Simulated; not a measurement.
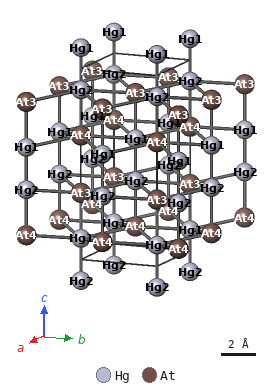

A crystal of HgAt (built on the HgI-type type) (coarse preliminary run), before the relaxation. A ball-and-stick model of the conventional cell (2 times the calculation's cell), seen slightly off an axis. Lengths and directions refer to the drawn axes.

Case: volume 36.536 Å^3/atom.

The calculation used DFT PBEsol, scalar-relativistic, plane waves, PAW.

Input
```yaml
crystal:
  lattice:
    - [-2.4959886319, 2.4959886319, 5.8645305853]
    - [2.4959886319, -2.4959886319, 5.8645305853]
    - [2.4959886319, 2.4959886319, -5.8645305853]
  atoms:
    - { symbol: Hg, position: [0.1108332107, 0.1108332107, 0.0] }
    - { symbol: Hg, position: [0.8891667893, 0.8891667893, 0.0] }
    - { symbol: At, position: [0.349569104, 0.349569104, 0.0] }
    - { symbol: At, position: [0.650430896, 0.650430896, 0.0] }
basis:
  ecutwfc: 600
  ecutrho_ratio: 5
kpoints:
  mp_grid: { grid: [6, 6, 6] }
hamiltonian:
  xc: pbesol
scf:
  occupations: { method: gaussian, width: 0.05 }
output:
  forces: true
  stress: true
  eigenvalues: true
relax:
  f_tol: 0.04
  max_steps: 40
  cell: { stress_tol: 0.4, fix: [volume] }
```

### What does the optimiser find from here?

The energy falls by 5.9 meV per atom in 3 accepted moves (4 points after the start). The largest force component goes from 0.21 to 0.0039 eV/Å. The pressure goes from 0.61 to −0.38 GPa. At 1 point the geometry stayed and the basis and grid were re-selected for the new cell (energy shift of less than 0.05 meV per atom at most each time). The largest moves relative to the cell, 0.014 Å, are those of At3 and At4. At3 goes along +c. By element the largest moves are At 0.014 Å, Hg 0.001 Å. The drawn cell changes at constant volume: a = b 4.992 → 4.948 Å (−0.9 %), c 11.729 → 11.936 Å (+1.8 %). Among the contacts that change: Hg1–At3 2.800 → 2.864 Å, Hg1–Hg2 2.600 → 2.645 Å, Hg1–At4 3.560 → 3.529 Å. The space group stays I4/mmm (No. 139).

The structure at the end:

```
CELL_PARAMETERS angstrom
-2.47424 2.47424 5.96811
2.47424 -2.47424 5.96811
2.47424 2.47424 -5.96811
ATOMIC_POSITIONS crystal
Hg 0.11079 0.11079 0.00000
Hg 0.88921 0.88921 0.00000
At 0.35072 0.35072 0.00000
At 0.64928 0.64928 0.00000
```

The end point in the same view:

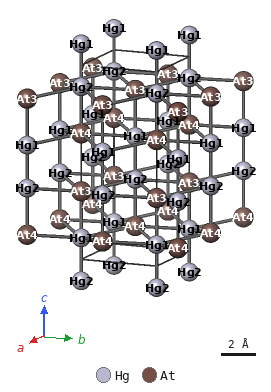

Limits of the set-up: the cutoff lies below the recommended one.

The PBEsol fixed-volume relaxation behind this (4 atoms in its input) needed 40 s (wall time) on 4 threads (processor not recorded). The program was a development build.
